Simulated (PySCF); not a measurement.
## C$_{4}$H$_{4}$NO (charge −1): excited-state calculation

The run: excited-state calculation of C$_{4}$H$_{4}$NO, charge −1. Method and program: TDDFT PBE0/def2-SVPD, vertical, gas phase, core orbitals frozen in the response (PySCF 2.14.0).

The geometry comes from this level: GFN2-xTB.

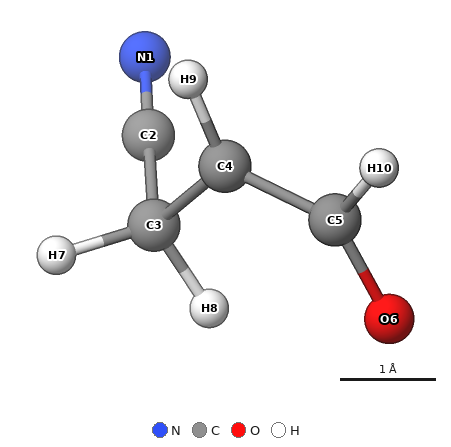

*The input geometry (ball-and-stick view, seen at a tilt; atoms are numbered from 1 in the order of the input).*

Bond lengths as drawn: C–C 1.36 to 1.51 Å, C–H 1.08 to 1.13 Å, C–N 1.15 Å and C–O 1.26 Å.

**The input**
```
{"job": {"kind": "uv", "xc": "PBE0", "basis": "def2-SVPD", "nstates": 6, "ntriplets": 2}, "charge": -1, "multiplicity": 1}
N     -2.309150     1.669076    -0.507025
C     -1.686694     0.722963    -0.296380
C     -0.854534    -0.393176     0.034661
C      0.480129     0.121230     0.515890
C      1.615897    -0.196290    -0.164968
O      1.743103    -0.921615    -1.185248
H     -1.379803    -1.023998     0.772562
H     -0.647836    -0.985160    -0.863405
H      0.496001     0.772886     1.379474
H      2.551769     0.238739     0.291911
```

The first line tells a small driver script what to run in PySCF; the rest is the geometry in Å.

Run as:
```bash
OMP_NUM_THREADS=1 python <driver script> task.json out
```

**Output**
```
coarse grid: 8976 points
cycle   1  E = -284.0597438038  dE =  8.182e-01  |g| = 8.768e-01  |ddm| = 4.458e+00
cycle   2  E = -282.2706976524  dE =  1.789e+00  |g| = 2.644e+00  |ddm| = 6.671e+01
cycle   3  E = -284.2082674472  dE = -1.938e+00  |g| = 3.452e-01  |ddm| = 6.643e+01
cycle   4  E = -284.2250858266  dE = -1.682e-02  |g| = 2.762e-01  |ddm| = 1.021e+00
cycle   5  E = -284.2405217020  dE = -1.544e-02  |g| = 7.864e-02  |ddm| = 4.241e-01
cycle   6  E = -284.2418410941  dE = -1.319e-03  |g| = 2.837e-02  |ddm| = 1.300e-01
cycle   7  E = -284.2420157799  dE = -1.747e-04  |g| = 7.484e-03  |ddm| = 6.168e-02
cycle   8  E = -284.2420291738  dE = -1.339e-05  |g| = 1.493e-03  |ddm| = 1.961e-02
cycle   9  E = -284.2420297368  dE = -5.630e-07  |g| = 5.183e-04  |ddm| = 6.865e-03
final grid: 88520 points
cycle  10  E = -284.2859123002  dE = -9.251e-06  |g| = 9.275e-03  |ddm| = 8.128e-02
cycle  11  E = -284.2858612464  dE =  5.105e-05  |g| = 1.820e-02  |ddm| = 4.216e-02
cycle  12  E = -284.2859297012  dE = -6.845e-05  |g| = 1.967e-03  |ddm| = 3.049e-02
cycle  13  E = -284.2859306208  dE = -9.196e-07  |g| = 3.209e-04  |ddm| = 3.789e-03
cycle  14  E = -284.2859306358  dE = -1.502e-08  |g| = 1.867e-04  |ddm| = 6.366e-04
cycle  15  E = -284.2859306433  dE = -7.466e-09  |g| = 4.690e-05  |ddm| = 2.967e-04
cycle  16  E = -284.2859306438  dE = -5.357e-10  |g| = 1.090e-05  |ddm| = 1.304e-04
```

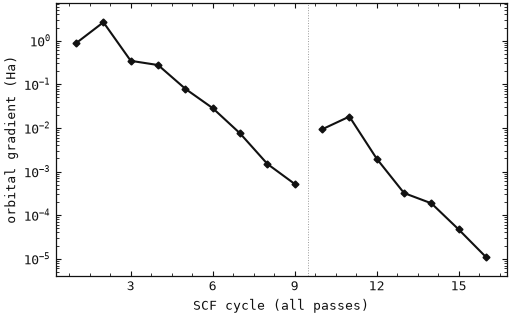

*Convergence of the self-consistent field: orbital gradient against the SCF cycle. The dotted line marks the change from a coarse to the final integration grid.*

The first 9 cycles use a coarse grid, the final grid takes over at cycle 10, and the field converges after 16 cycles in all.

```
converged SCF energy = -284.2859306438

Static polarisability (au): isotropic 69.064, principal 55.042 61.557 90.593

Singlet excitations
state   eV       nm        f      main configurations
  1   3.8912    318.6   0.01105   H->L 0.97
  2   4.4997    275.5   0.00957   H->L+1 0.84, H->L+3 0.11
  3   4.5377    273.2   0.01765   H->L+2 0.78, H->L+3 0.18
  4   4.6386    267.3   0.03832   H->L+3 0.68, H->L+2 0.14, H->L+1 0.14
  5   4.9952    248.2   0.00033   H-1->L 0.94
  6   5.1830    239.2   0.00623   H->L+4 0.98

Triplet excitations (Tamm-Dancoff, eV): 3.7701 3.9642
```

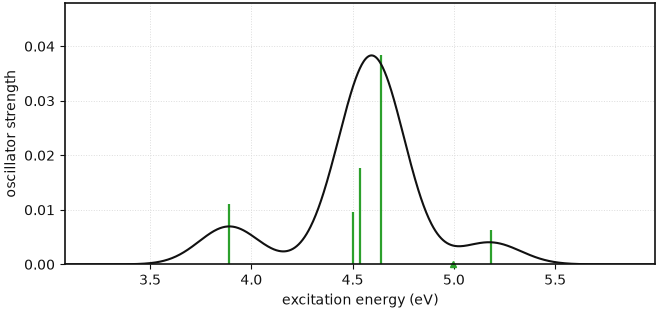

*Computed excitations as sticks (degenerate states added up, dark ones marked on the axis), with a Gaussian envelope of 0.35 eV full width at half maximum, scaled to the tallest.*

Of the 6 states the lowest lies at 3.89 eV (f = 0.011); the strongest line is at 4.64 eV, or 267 nm (f = 0.038).

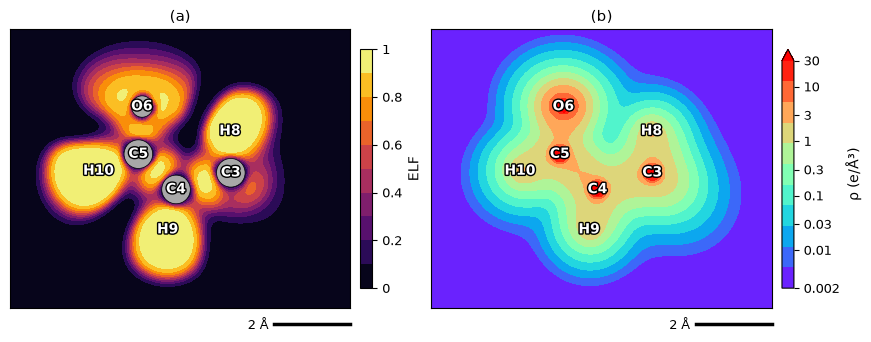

*(a) ELF; (b) electron density on the plane of atoms O6, C5 and H10. Grey discs, where drawn, cover atomic cores.*

The section cuts through C, O and H sites. C–H (1.08 Å): ρ is about 1.9 e/Å³ halfway; the ELF climbs to about 1 towards the hydrogen, as it does in any bond to H (a covalent bond by its length). C–C (1.51 Å): ρ is about 1.6 e/Å³ halfway; the ELF peaks at about 0.95 between the atoms (localised, shared-pair bonding).

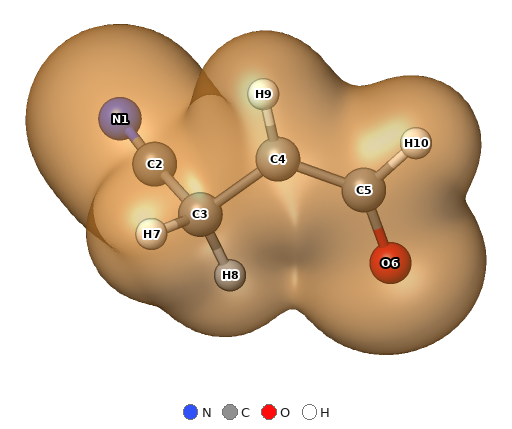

*Isosurface of the electron density at 0.05 e/Å³ (orange), seen at a tilt.*

At this value the surface is in one piece. On the grid the lowest density along these lines, outside the cores, is 3.3 e/Å³ (C–N, 1.15 Å), 2.5 e/Å³ (C–O, 1.26 Å), 2.2 e/Å³ (C–C, 1.36 Å) and 1.8 e/Å³ (C–H, 1.08 Å).

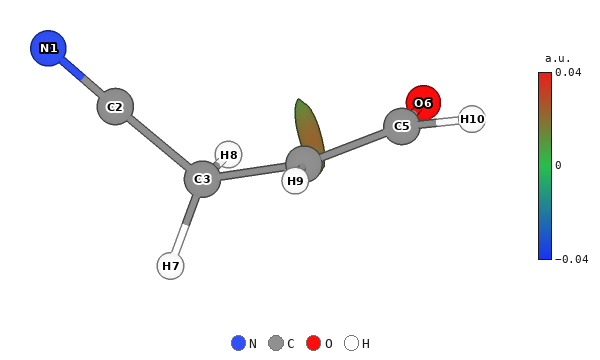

*Non-covalent interaction (NCI) plot: the surface where the reduced density gradient is 0.6, for densities under 0.05 a.u., coloured by sign(λ₂)ρ; seen from the side.*

**Summary**

```json
{"quantity": "outcome", "value": "converged"}
{"quantity": "total energy", "value": "−284.285931 hartree"}
{"quantity": "HOMO", "value": "−0.50 eV"}
{"quantity": "LUMO", "value": "4.48 eV"}
{"quantity": "mean polarisability", "value": "69.06 a.u."}
{"quantity": "lowest singlet excitation", "value": "3.89 eV"}
{"quantity": "hardware", "value": "1 CPU thread, shared host"}
{"quantity": "wall time", "value": "15 s"}
{"quantity": "peak memory", "value": "0.66 GiB"}
```

Hardware used: one thread of Intel Xeon Platinum 8488C. The machine was shared with other jobs.
